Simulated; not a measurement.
**Single-point calculation, with input and output: SnSb**

System: SnSb (defect cell, 2 atoms in the cell).
Method: DFT, LDA, PAW with the program's default frozen-core files, scalar-relativistic, no spin polarisation.

It belongs to a series of runs on one base structure; here: atom 1 (Sn) replaced by Sb, PAW files. Figures and captions count atoms from 1; the log counts them from 0 in places.

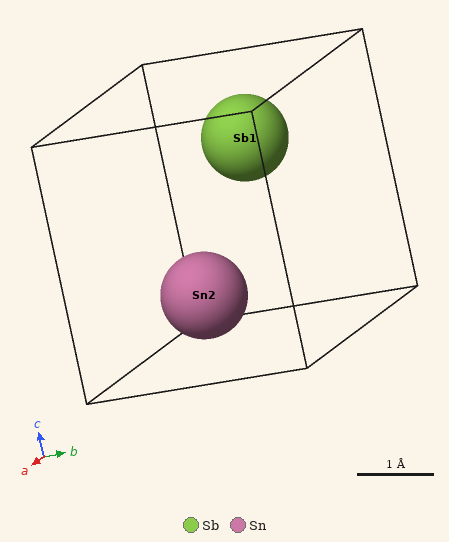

Figure 1. The input geometry (ball-and-stick view of the cell of the calculation, seen slightly off an axis; atoms are numbered from 1 in the order of the input). Near neighbours in the crystal (not all of them lie inside the picture): Sb has 4 Sn at 2.88 Å; Sn has 4 Sb at 2.88 Å.

### Input
```yaml
crystal:
  lattice:
    - [0.0, 3.328886292, 3.328886292]
    - [3.328886292, 0.0, 3.328886292]
    - [3.328886292, 3.328886292, 0.0]
  atoms:
    - { symbol: Sb, position: [0.875, 0.875, 0.875] }
    - { symbol: Sn, position: [0.125, 0.125, 0.125] }
kpoints:
  mp_grid: { grid: [7, 7, 7] }
scf:
  occupations: { method: fermi_dirac, width: 0.0816 }
hamiltonian:
  xc: lda
  pseudopotentials: { kind: paw }
output:
  forces: true
  stress: true
  eigenvalues: true
```

Machine: 1 thread of Intel Xeon (Granite Rapids), 64 GiB of memory available, shared host.

Launched with:
```bash
dft run input.yaml --threads 1 --pin off --max-ram 2560MiB --backend cpu --events-out ev --progress --plain --runs-dir out
```

### What the program printed
```
Engine: dft, x86_64-unknown-linux-gnu
Pseudopotentials: kind: paw
Pseudopotential: Sb, paw, valence charge 15, recommended cutoff 420 eV (normal), Sb.paw
Pseudopotential: Sn, paw, valence charge 14, recommended cutoff 420 eV (normal), Sn.paw
Functional definition: SPW92
  exchange = slater_x
  correlation = pw_c
Crystal: 2 atoms, lattice volume = 73.778 Å³
Basis set: ecut = 420 eV, 1459 PW (Γ)
Bands: 19, of which v1, the nominal top of the filled ones, is band 15 counted from 1 (14 counted from 0)
Symmetry: 24 space group operations
Space group: F-43m (ITA 216), of the structure as read, at distance tolerance 4.2e-5 Å
k-points: 20 of 343 (time reversal used)
Non-local potential: Sb, projectors of the file, l = 0: 2, l = 1: 2, l = 2: 2, l = 3: 2
Non-local potential: Sn, projectors of the file, l = 0: 2, l = 1: 2, l = 2: 2, l = 3: 2
PAW form: soft (Blöchl's): semilocal exchange-correlation on the pseudo side does not see the compensation charge
PAW frozen core: Sb, regenerated for the run's functional, and the local potential with it (the file was generated under x = pbe(κ = 0.804, μ = 0.2195149727645171), c = pbe(β = 0.06672455060314922))
PAW frozen core: Sn, regenerated for the run's functional, and the local potential with it (the file was generated under x = pbe(κ = 0.804, μ = 0.2195149727645171), c = pbe(β = 0.06672455060314922))
PAW one-centre angular grid: Sb, 590 points (default); XC on 64 Gauss nodes
PAW one-centre angular grid: Sn, 590 points (default); XC on 64 Gauss nodes
Initial density: superposition of atomic densities (neutral atoms: chi_scale 0, normalization atom), corrected by the library's trained network
Initial wavefunctions: pseudopotential atomic-orbital guess
Functional: x = slater, c = lda
SCF iter   1: F=—  HF=-12214.867332 eV  |F-HF|=—  |Δ(HF+E_count)|=         —  Δρ=5.09e-3  dr2=8.53e-3  ethr=1.77e-3  ⟨swp⟩=6.2  Hψ=2111  notcnv=0
preconditioner: auto → LDOS  [metal: Δε(μ)=0.100 eV  Ē_g=8.478 eV  σ=0.082 eV  W_gap=0.30  n_scr=14 (ndim 8)  ℏωp=13.0 eV  f_vac=0.103  D(μ)=1.70/eV (n_scr^D=14)  β→1.0]
SCF iter   2: F=—  HF=-12214.864086 eV  |F-HF|=—  |Δ(HF+E_count)|=   3.25e-3  Δρ=2.45e-3  dr2=3.25e-3  ethr=2.94e-5  ⟨swp⟩=2.0  Hψ=918  notcnv=0
SCF iter   3: F=—  HF=-12214.861850 eV  |F-HF|=—  |Δ(HF+E_count)|=   2.24e-3  Δρ=4.17e-4  dr2=8.56e-5  ethr=1.12e-5  ⟨swp⟩=2.0  Hψ=675  notcnv=0
SCF iter   4: F=—  HF=-12214.861842 eV  |F-HF|=—  |Δ(HF+E_count)|=   7.25e-6  Δρ=6.28e-5  dr2=5.23e-6  ethr=2.95e-7  ⟨swp⟩=2.4  Hψ=568  notcnv=0
SCF iter   5: F=—  HF=-12214.861841 eV  |F-HF|=—  |Δ(HF+E_count)|=   9.17e-7  Δρ=2.90e-5  dr2=4.86e-7  ethr=1.80e-8  ⟨swp⟩=2.8  Hψ=661  notcnv=0
SCF iter   6: F=-12214.861841 eV  HF=-12214.861841 eV  |F-HF|=3.91e-9  |Δ(HF+E_count)|=   2.24e-7  Δρ=4.33e-6  dr2=2.70e-8  ethr=3.45e-10  ⟨swp⟩=6.8  Hψ=1958  notcnv=0
SCF 1 converged in 6 iterations: F = -12214.861841 eV  dr2 = 2.70e-8
  greatest PAW one-centre occupation: 0.998 electrons in one spin orbital (limit 2), on the Sb atom at site 0 (counted from 0), in its partial waves of l = 2
```

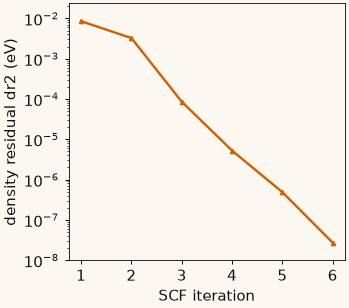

Figure 2. Convergence of the self-consistent field: density residual dr2 against the SCF iteration. The residual falls at every step.

```
SCF converged after 6 iterations
Free energy (F): -12214.861841 eV
Harris-Foulkes:  -12214.861841 eV  (|F-HF|=3.91e-9)
Internal energy: -12214.827065 eV  (E = F + TS)
E sigma→0 (E₀):  -12214.844453 eV
Entropy (-TS):   -0.034776 eV (-17.388 meV/atom)
Fermi energy:    7.176395 eV
--- Per-component energies (eV) ---
  E_band       = -348.513422
  E_kinetic    = 396.603949
  E_local      = -3084.899911  (includes V_loc(G=0)·N_el)
  E_nonlocal   = 338.508727
  E_hartree    = 1523.303231
  E_xc         = -516.726447
  E_vxc        = -195.631878  (∫ρ·V_xc dr)
  E_paw        = -8420.986640  (= ΣΔE_a)
  E_vpaw       = -849.706904  (= ΣTr[D̂ρ^β])
  E_aug_tail   = -0.000003  (compensation charges beyond the density's cutoff)
  E_ewald      = -2451.613694
  E_core_change = 0.983722  (= ΣΔE_core)
  E_smearing   = -0.034776  (= −TS)
  E_closure    = 0.000000  (closes the sum)
  Σ components = -12214.861841   (vs F -12214.861841, Δ=0.00e0)
--- Forces (eV/Å), atoms counted from 1 ---
  atom   1  Sb    -0.00000000     0.00000000     0.00000000
  atom   2  Sn     0.00000000    -0.00000000     0.00000000
  max |Σ_I F_I| component: 7.40e-17 eV/Å
--- Stress (GPa, compression-positive) ---
        0.703580      -0.000000      -0.000000
       -0.000000       0.703580       0.000000
       -0.000000       0.000000       0.703580
  P = ⅓ Tr σ = 0.7036 GPa (7.036 kbar)
--- Band table (eV; the first three rows and the last of 20) ---
  k-point 0: bands = ["-21.9979", "-21.9979", "-21.9979", "-21.9834", "-21.9834", "-14.6029", "-14.6029", "-14.6029", "-14.5739", "-14.5739", "-4.4978", "3.8831", "5.8228", "5.8228", "5.8228", "8.3159", "8.3159", "8.3159", "11.2374"]
  k-point 1: bands = ["-21.9978", "-21.9977", "-21.9977", "-21.9833", "-21.9833", "-14.6037", "-14.6018", "-14.6018", "-14.5740", "-14.5740", "-4.3335", "2.8201", "5.5735", "5.5735", "6.0734", "8.6654", "8.6654", "8.8167", "12.0647"]
  k-point 2: bands = ["-21.9978", "-21.9975", "-21.9975", "-21.9831", "-21.9831", "-14.6056", "-14.5996", "-14.5996", "-14.5742", "-14.5742", "-3.8811", "1.2102", "5.1665", "5.1665", "5.8676", "9.1717", "9.1717", "10.4062", "12.6001"]
  k-point 19: bands = ["-21.9979", "-21.9973", "-21.9966", "-21.9831", "-21.9823", "-14.6113", "-14.5951", "-14.5930", "-14.5759", "-14.5741", "-2.5918", "-0.7362", "3.1304", "3.7897", "8.0374", "9.4944", "10.2998", "10.7579", "13.2456"]
```

### Summary

```tsv
quantity	value
outcome	converged
electrons treated	29
free energy	−12214.8618 eV
Fermi energy	7.176 eV
pressure	0.70 GPa
largest force (length of the vector)	under 0.001 eV/Å
wall time	1.5 s
peak memory	0.38 GiB
```
